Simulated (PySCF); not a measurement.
# One shape, several levels: AlH5S (Al(H2S)H3)

Wanted: a comparison of 6 runs (MP2/STO-6G, BCCD(T)/STO-6G, CCSDT(Q)/STO-6G, CCSDT/STO-6G, CISD/STO-6G, FCI/STO-6G) of AlH5S (Al(H2S)H3). 

The results are computed with PySCF 2.14.0.

2 further runs of the same task are left out: 2 set aside as unsound or not needed.

## 1. Starting point

AlH5S has 7 atoms, charge 0, and is taken as a singlet. SMILES: `[H][Al]([H])([H])<-[SH2]`. One bond was lengthened or shortened from a relaxed shape.

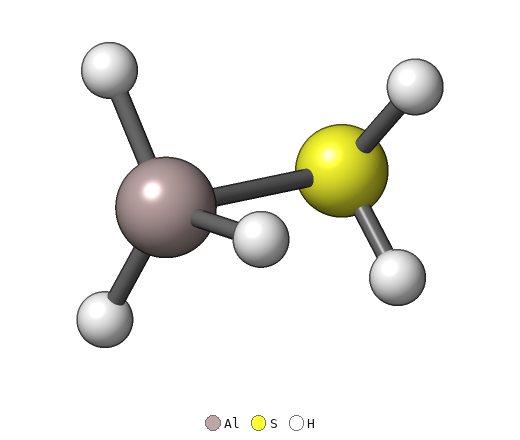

Viewed from a chosen angle; aluminium light grey, sulfur yellow, hydrogen white.

## 2. The energy at MP2/STO-6G (run 1)

job.py

```python
from pyscf import gto, scf, mp

mol = gto.M(
    atom='''
Al     0.108960    -0.903926    -1.921593
S      0.150590    -0.960561     2.746976
H      0.968674     1.946664     2.806772
H     -2.300970    -0.391281     2.780027
H      3.042476    -0.838201    -2.256169
H     -1.395149     1.668426    -1.987109
H     -1.392541    -3.427901    -2.228673
''',
    charge=0,
    basis='sto-6g',
    verbose=3,
    max_memory=1860,
    unit='bohr',
)

hf = scf.RHF(mol)
hf.conv_tol = 1e-10
hf.kernel()
if not hf.converged:
    hf = hf.newton().run(hf.mo_coeff, hf.mo_occ)

pt = mp.MP2(hf, frozen=10).run()
e_final = pt.e_tot
print('Final energy', e_final)
```

Command:

```
$ OMP_NUM_THREADS=1 python job.py
```

Output:

```text
converged SCF energy = -639.995888456979
E(RMP2) = -640.070741923032  E_corr = -0.074853466052958
E(SCS-RMP2) = -640.083593173175  E_corr = -0.087704716195774
Final energy -640.0707419230322
```

Run time: 1.2 s. Hardware: 1 thread of Arm Neoverse V1, shared host; peak memory 0.12 GiB.

## 3. A single-point energy at BCCD(T)/STO-6G (run 2)

run.py

```python
from pyscf import gto, scf, cc
from pyscf.cc.bccd import bccd_kernel_

mol = gto.M(
    atom='''
Al   0.057659  -0.478337  -1.016863
S    0.079689  -0.508307   1.453637
H    0.512600   1.030130   1.485280
H   -1.217621  -0.207057   1.471127
H    1.610009  -0.443557  -1.193913
H   -0.738281   0.882893  -1.051533
H   -0.736901  -1.813967  -1.179363
''',
    verbose=3,
    spin=0,
    basis='sto-6g',
    max_memory=1860,
)

mf = scf.RHF(mol)
mf.conv_tol = 1e-10
mf.kernel()
if not mf.converged:
    mf = mf.newton().run(mf.mo_coeff, mf.mo_occ)

mycc = cc.CCSD(mf, frozen=10).run()
mycc = bccd_kernel_(mycc, diis=True)
e_t = mycc.ccsd_t()
e_final = mycc.e_tot + e_t
print('E = %.10f Eh' % e_final)
```

Command:

```
$ OMP_NUM_THREADS=1 python run.py
```

Output:

```text
converged SCF energy = -639.995888538567
E(CCSD) = -640.1071268232321  E_corr = -0.111238284664762
BCCD loop starts.

[... 20 lines left out ...]
CCSD converged
[... 21 lines left out ...]
CCSD converged
[... 20 lines left out ...]
CCSD converged
[... 3 lines left out ...]
******** <class 'pyscf.cc.ccsd.CCSD'> ********
CC2 = 0
CCSD nocc = 7, nmo = 13
frozen orbitals 10
max_cycle = 50
direct = 0
conv_tol = 1e-07
conv_tol_normt = 1e-05
diis_space = 6
diis_start_cycle = 0
diis_start_energy_diff = 1e+09
Init E_corr(CCSD) = -0.112275475414289
cycle = 1  E_corr(CCSD) = -0.112275556045377  dE = -8.06310871e-08  norm(t1,t2) = 1.43902e-05
cycle = 2  E_corr(CCSD) = -0.112275589042683  dE = -3.29973062e-08  norm(t1,t2) = 2.16861e-06
CCSD converged
E(CCSD) = -640.1070455157012  E_corr = -0.1122755890426828
BCC iter:    3  E:    -640.107045515701  dE:   -2.805e-08  |t1|:    4.575e-07
CCSD(T) correction = -0.000608313628509556
E = -640.1076538293 Eh
```

Wall time 1.4 s (1 thread of Arm Neoverse V1, shared host); peak memory 0.1 GiB.

Runs 3 to 5 aren't shown in full; the table further down has their settings and results.

## 4. A single-point energy at FCI/STO-6G (run 6)

input.py

```python
from pyscf import gto, mcscf
from pyscf import fci

molecule = gto.M(
    atom=[
    ('Al', (0.057659, -0.478337, -1.016863)),
    ('S', (0.079689, -0.508307, 1.453637)),
    ('H', (0.512600, 1.030130, 1.485280)),
    ('H', (-1.217621, -0.207057, 1.471127)),
    ('H', (1.610009, -0.443557, -1.193913)),
    ('H', (-0.738281, 0.882893, -1.051533)),
    ('H', (-0.736901, -1.813967, -1.179363)),
],
    verbose=3,
    max_memory=1860,
    spin=0,
    basis='sto-6g',
)

myscf = molecule.RHF()
myscf.conv_tol = 1e-10
myscf.kernel()
if not myscf.converged:
    myscf = myscf.newton().run(myscf.mo_coeff, myscf.mo_occ)

cas = mcscf.CASCI(myscf, myscf.mo_coeff.shape[-1] - 10, (molecule.nelec[0] - 10, molecule.nelec[1] - 10))  # full CI above the frozen core
cas.fcisolver = fci.direct_spin0.FCI(molecule)  # even spin states alone
cas.kernel()
print('<S^2> = %.4f' % cas.fcisolver.spin_square(cas.ci, cas.ncas, cas.nelecas)[0])
e_tot = cas.e_tot
print('E = %.10f Eh' % e_tot)
```

Command:

```
$ OMP_NUM_THREADS=1 python input.py
```

Output:

```text
converged SCF energy = -639.995888538567
CASCI E = -640.107856753280  E(CI) = -31.8053313349229  S^2 = 0.0000000
<S^2> = 0.0000
E = -640.1078567533 Eh
```

Run time: 45 s. Hardware: 1 thread of Arm Neoverse V1, shared host; peak memory 0.76 GiB.

## 5. All runs side by side

| run | level | energy (Eh) | dipole moment (D) of the reference | HOMO energy (eV) | LUMO energy (eV) | wall time |
| --- | --- | --- | --- | --- | --- | --- |
| 1 | MP2/STO-6G | -640.070742 | 3.05 | -8.44 | 7.43 | 1.2 s |
| 2 | BCCD(T)/STO-6G | -640.107654 | – | – | – | 1.4 s |
| 3 | CCSDT(Q)/STO-6G | -640.107856 | 3.05 | -8.44 | 7.43 | 2.3 s |
| 4 | CCSDT/STO-6G | -640.107854 | 3.05 | -8.44 | 7.43 | 1.6 s |
| 5 | CISD/STO-6G | -640.100315 | 3.05 | -8.44 | 7.43 | 1.1 s |
| 6 | FCI/STO-6G | -640.107857 | 3.05 | -8.44 | 7.43 | 45 s |

## 6. Summary of results

```
                                           quantity          value
                                run 6: total energy  -640.10786 Eh
        run 6: dipole moment (Hartree–Fock density)         3.05 D
         run 6: HOMO energy (Hartree–Fock orbitals)       -8.44 eV
         run 6: LUMO energy (Hartree–Fock orbitals)        7.43 eV
       run 6: HOMO–LUMO gap (Hartree–Fock orbitals)       15.87 eV
run 6: correlation energy (10 core orbitals frozen)     -112.0 mEh
```

What this shows: Against full CI in this basis: MP2 +37.1 mEh; BCCD(T) +0.2 mEh; CCSDT(Q) +0.0 mEh; CCSDT +0.0 mEh; CISD +7.5 mEh. In runs 1, 2, 3, 4, 5, 6 the basis is minimal, so the values are rough. All runs together took 53 s, the longest 45 s.
